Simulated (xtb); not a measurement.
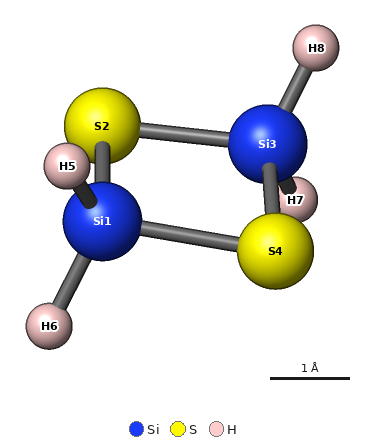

The structure as given in the input (ball-and-stick view, seen at a tilt; atoms are numbered from 1 in the order of the input).

## Si₂H₄S₂: geometry relaxation (part 1 of 2)

The run: geometry relaxation of Si₂H₄S₂. Method and program: GFN1-xTB (xtb 6.7.1 later snapshot).

Input (struc.xyz):
```
8

Si     0.07137000     1.35976000    -0.42132000
S      0.97334000    -0.41828000    -1.19082000
Si     0.00815000    -1.37015000     0.44079000
S     -1.07255000     0.35231000     1.21784000
H      1.03296000     2.29597000     0.07044000
H     -0.95217000     1.90672000    -1.41109000
H     -0.91947000    -2.25692000    -0.14328000
H      0.93869000    -1.95696000     1.27464000
```

Launched with:
```bash
xtb struc.xyz --gfn 1 --opt sloppy > struc.out 2> xtb.err
```

Log:
```
* xtb version 6.7.1
   ID    Z sym.   atoms
    1   14 Si     1, 3
    2   16 S      2, 4
    3    1 H      5-8

           -------------------------------------------------
          |                Calculation Setup                |
           -------------------------------------------------

          program call               : xtb struc.xyz --gfn 1 --opt sloppy
          coordinate file            : struc.xyz
          omp threads                :                     1

molecular fragmentation (1/2 indicates fragments):
11111212
# atoms in fragment 1/2:     6     2
 fragment masses (1/2) :      122.32        2.02
CMA distance (Bohr)    :   0.150
constraining FC (au)   :  0.0500

           -------------------------------------------------
          |                 G F N 1 - x T B                 |
           -------------------------------------------------

      * Hamiltonian:
        H0-scaling (s, p, d)           1.850000    2.250000    2.000000
        zeta-weighting                 0.000000
      * Dispersion:
        s8                             2.400000
        a1                             0.630000
        a2                             5.000000
        s9                             0.000000
      * Repulsion:
        kExp                           1.500000
        rExp                           1.000000
      * Coulomb:
        alpha                          2.000000
        third order                    atomic
        anisotropic                    false
      * Halogen bond correction:
        rad-scale                      1.300000
        damping                        0.440000

          ...................................................
          :                      SETUP                      :
          :.................................................:
          :  # basis functions                  48          :
          :  # atomic orbitals                  44          :
          :  # shells                           20          :
          :  # electrons                        24          :
          :  # halogen bonds                     0          :
          :  max. iterations                   250          :
          :  Hamiltonian                  GFN1-xTB          :
          :  restarted?                      false          :
          :  GBSA solvation                  false          :
          :  PC potential                    false          :
          :  electronic temp.          300.0000000     K    :
          :  accuracy                    1.0000000          :
          :  -> integral cutoff          0.2500000E+02      :
          :  -> integral neglect         0.1000000E-07      :
          :  -> SCF convergence          0.1000000E-05 Eh   :
          :  -> wf. convergence          0.2000000E-04 e    :
          :  Broyden damping             0.4000000          :
          :  net charge                          0          :
          :  unpaired electrons                  0          :
          ...................................................

 iter      E             dE          RMSdq      gap      omega  full diag
   1    -13.4925247 -0.134925E+02  0.621E+00    5.08       0.0  T
   2    -13.5016331 -0.910839E-02  0.359E+00    5.28       1.0  T
   3    -13.4981996  0.343351E-02  0.846E-01    5.00       1.0  T
   4    -13.5036673 -0.546775E-02  0.240E-01    5.21       1.0  T
   5    -13.5037880 -0.120733E-03  0.579E-02    5.20       1.0  T
   6    -13.5038021 -0.141064E-04  0.249E-02    5.20       1.4  T
   7    -13.5038023 -0.145522E-06  0.158E-02    5.20       2.2  T
   8    -13.5038039 -0.160191E-05  0.675E-03    5.20       5.2  T
   9    -13.5038042 -0.344909E-06  0.538E-04    5.20      65.7  T
  10    -13.5038042 -0.219412E-08  0.588E-05    5.20     601.7  T
  11    -13.5038042 -0.319300E-10  0.128E-05    5.20    2758.1  T

   *** convergence criteria satisfied after 11 iterations ***

         #    Occupation            Energy/Eh            Energy/eV
      -------------------------------------------------------------
         1        2.0000           -0.8405176             -22.8716
       ...           ...                  ...                  ...
         6        2.0000           -0.4673111             -12.7162
         7        2.0000           -0.4644869             -12.6393
         8        2.0000           -0.4541771             -12.3588
         9        2.0000           -0.4387374             -11.9387
        10        2.0000           -0.4197425             -11.4218
        11        2.0000           -0.4126345             -11.2284
        12        2.0000           -0.4048429             -11.0163 (HOMO)
        13                         -0.2137644              -5.8168 (LUMO)
        14                         -0.1841992              -5.0123
        15                         -0.1776616              -4.8344
        16                         -0.1581130              -4.3025
        17                         -0.1067901              -2.9059
       ...                                ...                  ...
        44                          1.9507201              53.0818
      -------------------------------------------------------------
                  HL-Gap            0.1910784 Eh            5.1995 eV
             Fermi-level           -0.3093037 Eh           -8.4166 eV

 SCC (total)                   0 d,  0 h,  0 min,  0.010 sec
 SCC setup                      ...        0 min,  0.000 sec (  0.711%)
 Dispersion                     ...        0 min,  0.000 sec (  0.318%)
 classical contributions        ...        0 min,  0.000 sec (  0.068%)
 integral evaluation            ...        0 min,  0.002 sec ( 22.751%)
 iterations                     ...        0 min,  0.004 sec ( 38.135%)
 molecular gradient             ...        0 min,  0.004 sec ( 36.743%)
 printout                       ...        0 min,  0.000 sec (  1.128%)

         :::::::::::::::::::::::::::::::::::::::::::::::::::::
         ::                     SUMMARY                     ::
         :::::::::::::::::::::::::::::::::::::::::::::::::::::
         :: total energy             -13.424279672486 Eh    ::
         :: gradient norm              0.080493792605 Eh/a0 ::
         :: HOMO-LUMO gap              5.199508843731 eV    ::
         ::.................................................::
         :: SCC energy               -13.503804233219 Eh    ::
         :: -> electrostatic           0.010191242196 Eh    ::
         :: repulsion energy           0.083611365318 Eh    ::
         :: dispersion energy         -0.004086804586 Eh    ::
         :: halogen bond corr.         0.000000000000 Eh    ::
         :: add. restraining           0.000000000000 Eh    ::
         :: total charge              -0.000000000000 e     ::
         :::::::::::::::::::::::::::::::::::::::::::::::::::::

      -----------------------------------------------------------
     |                   =====================                   |
     |                        A N C O P T                        |
     |                   =====================                   |
     |               Approximate Normal Coordinate               |
     |                Rational Function Optimizer                |
      -----------------------------------------------------------

          ...................................................
          :                      SETUP                      :
          :.................................................:
          :   optimization level            sloppy          :
          :   max. optcycles                   200          :
          :   ANC micro-cycles                  20          :
          :   degrees of freedom                18          :
          :.................................................:
          :   RF solver                   davidson          :
          :   write xtbopt.log                true          :
          :   linear?                        false          :
          :   energy convergence         0.1000000E-03 Eh   :
          :   grad. convergence          0.6000000E-02 Eh/α :
          :   maximum RF displ.          1.0000000          :
          :   Hlow (freq-cutoff)         0.1000000E-01      :
          :   Hmax (freq-cutoff)         5.0000000          :
          :   S6 in model hess.         20.0000000          :
          ...................................................

generating ANC from exact Hessian ...
Using Lindh-Hessian (1995)
 Shifting diagonal of input Hessian by    1.0243609505900992E-002
 Lowest  eigenvalues of input Hessian
    0.010000    0.000000    0.000000    0.000000    0.000000    0.000000
    0.000000    0.013152    0.013695    0.016579    0.016807    0.019343
    0.022521    0.024284    0.030728    0.050113    0.122523    0.157843
 Highest eigenvalues
    0.203316    0.249176    0.393932    0.574370    0.629911    0.808427

........................................................................
.............................. CYCLE    1 ..............................
........................................................................

 iter      E             dE          RMSdq      gap      omega  full diag
   1    -13.5038042 -0.135038E+02  0.209E-06    5.20       0.0  T
   2    -13.5038042  0.248690E-13  0.674E-07    5.20   52421.1  T
   3    -13.5038042 -0.284217E-13  0.409E-07    5.20   86528.4  T
     SCC iter.                  ...        0 min,  0.001 sec
     gradient                   ...        0 min,  0.004 sec
 * total energy  :   -13.4242797 Eh     change       -0.8615331E-12 Eh
   gradient norm :     0.0804937 Eh/α   predicted     0.0000000E+00 (-100.00%)
   displ. norm   :     0.4897425 α      lambda       -0.2477555E-01
   maximum displ.:     0.2144024 α      in ANC's #3, #11, #7, ...

........................................................................
.............................. CYCLE    2 ..............................
........................................................................

 iter      E             dE          RMSdq      gap      omega  full diag
   1    -13.5164193 -0.135164E+02  0.598E-01    5.88       0.0  T
   2    -13.5185808 -0.216144E-02  0.292E-01    5.93       1.0  T
   3    -13.5192726 -0.691833E-03  0.112E-01    5.92       1.0  T
   4    -13.5192825 -0.993033E-05  0.220E-02    5.92       1.6  T
   5    -13.5192832 -0.698709E-06  0.109E-02    5.92       3.2  T
   6    -13.5192840 -0.718255E-06  0.250E-03    5.92      14.2  T
   7    -13.5192840  0.333443E-08  0.695E-04    5.92      50.9  T
   8    -13.5192840 -0.703246E-08  0.149E-04    5.92     236.7  T
   9    -13.5192840 -0.101901E-09  0.455E-05    5.92     777.0  T
     SCC iter.                  ...        0 min,  0.003 sec
     gradient                   ...        0 min,  0.004 sec
 * total energy  :   -13.4356392 Eh     change       -0.1135958E-01 Eh
   gradient norm :     0.0311531 Eh/α   predicted    -0.1535895E-01 (  35.21%)
   displ. norm   :     0.2059584 α      lambda       -0.3447806E-02
   maximum displ.:     0.1170749 α      in ANC's #6, #5, #14, ...

........................................................................
.............................. CYCLE    3 ..............................
........................................................................

 iter      E             dE          RMSdq      gap      omega  full diag
   1    -13.5155343 -0.135155E+02  0.246E-01    5.90       0.0  T
   2    -13.5160870 -0.552730E-03  0.120E-01    5.85       1.0  T
   3    -13.5162628 -0.175780E-03  0.210E-02    5.87       1.7  T
   4    -13.5162632 -0.452034E-06  0.702E-03    5.87       5.0  T
   5    -13.5162634 -0.203479E-06  0.376E-03    5.87       9.4  T
   6    -13.5162635 -0.673890E-07  0.205E-04    5.87     172.7  T
   7    -13.5162635 -0.209155E-09  0.844E-05    5.87     418.9  T
   8    -13.5162635 -0.562252E-10  0.207E-05    5.87    1711.2  T
     SCC iter.                  ...        0 min,  0.002 sec
     gradient                   ...        0 min,  0.004 sec
 * total energy  :   -13.4365453 Eh     change       -0.9060243E-03 Eh
   gradient norm :     0.0134125 Eh/α   predicted    -0.1797031E-02 (  98.34%)
   displ. norm   :     0.1608843 α      lambda       -0.1100818E-02
   maximum displ.:     0.0833728 α      in ANC's #3, #4, #6, ...

........................................................................
.............................. CYCLE    4 ..............................
........................................................................

 iter      E             dE          RMSdq      gap      omega  full diag
   1    -13.5193214 -0.135193E+02  0.117E-01    5.83       0.0  T
   2    -13.5194279 -0.106506E-03  0.465E-02    5.82       1.0  T
   3    -13.5194564 -0.284453E-04  0.129E-02    5.82       2.7  T
   4    -13.5194565 -0.151595E-06  0.240E-03    5.82      14.7  T
   5    -13.5194566 -0.191801E-07  0.163E-03    5.82      21.7  T
   6    -13.5194566 -0.677585E-08  0.251E-04    5.82     141.0  T
   7    -13.5194566 -0.653522E-10  0.556E-05    5.82     636.3  T
   8    -13.5194566 -0.523475E-10  0.141E-05    5.82    2503.9  T
     SCC iter.                  ...        0 min,  0.002 sec
     gradient                   ...        0 min,  0.004 sec
 * total energy  :   -13.4368226 Eh     change       -0.2773701E-03 Eh
   gradient norm :     0.0068452 Eh/α   predicted    -0.5646558E-03 ( 103.57%)
   displ. norm   :     0.1094183 α      lambda       -0.4837843E-03
   maximum displ.:     0.0807967 α      in ANC's #3, #5, #9, ...

........................................................................
.............................. CYCLE    5 ..............................
........................................................................

 iter      E             dE          RMSdq      gap      omega  full diag
   1    -13.5168143 -0.135168E+02  0.493E-02    5.90       0.0  T
   2    -13.5168239 -0.960542E-05  0.206E-02    5.90       1.7  T
   3    -13.5168272 -0.329065E-05  0.120E-02    5.90       2.9  T
   4    -13.5168274 -0.235055E-06  0.253E-03    5.90      14.0  T
   5    -13.5168274 -0.719739E-08  0.121E-03    5.90      29.2  T
   6    -13.5168274 -0.601024E-08  0.240E-04    5.90     147.2  T
   7    -13.5168274 -0.781224E-10  0.435E-05    5.90     813.3  T
   8    -13.5168274 -0.314095E-10  0.115E-05    5.90    3083.4  T
     SCC iter.                  ...        0 min,  0.002 sec
     gradient                   ...        0 min,  0.004 sec
 * total energy  :   -13.4368943 Eh     change       -0.7165660E-04 Eh
   gradient norm :     0.0058745 Eh/α   predicted    -0.2447877E-03 ( 241.61%)
   displ. norm   :     0.0732319 α      lambda       -0.2371824E-03
   maximum displ.:     0.0402175 α      in ANC's #5, #4, #6, ...

   *** GEOMETRY OPTIMIZATION CONVERGED AFTER 5 ITERATIONS ***

------------------------------------------------------------------------
 total energy gain   :        -0.0126146 Eh       -7.9158 kcal/mol
 total RMSD          :         0.1630625 a0        0.0863 Å
 total power (kW/mol):        -6.6239404 (step) -764.8639 (real)
------------------------------------------------------------------------
```

The xtb run behind this (8 atoms in its input) took 0.08 s of wall time on one thread of Arm Neoverse V1. The host was shared with other jobs.
